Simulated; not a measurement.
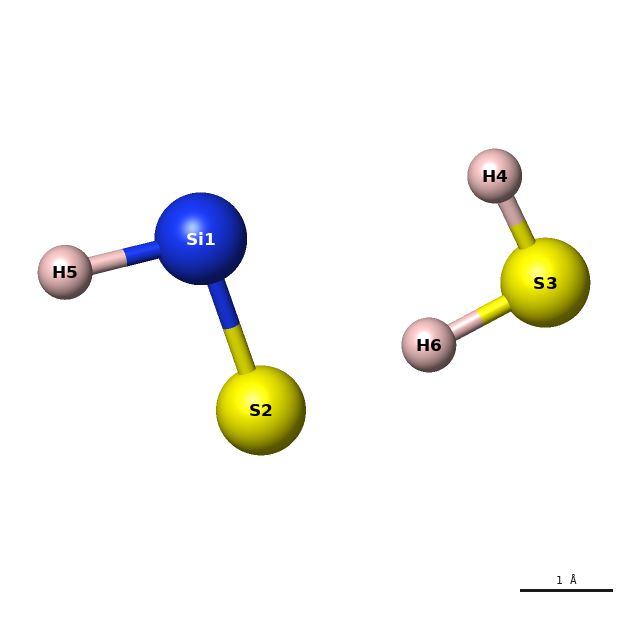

State: charge −1, singlet. Computed geometry: PBE-D4/def2-SVPD optimisation. No frequency run is at hand to confirm it as a minimum.

**What is the geometry at Si1?**

Si1 has 2 neighbours (S2 at 2.10, H5 at 1.58 Å); the arrangement is bent.

**What is the geometry at S3?**

S3 has 2 neighbours (H4 at 1.36, H6 at 1.47 Å); the arrangement is bent.

Cost: the run behind this (6 atoms in its input) took 42 s of wall time on 2 threads of Intel Xeon Platinum 8488C. The host was shared, and the program was a development build.
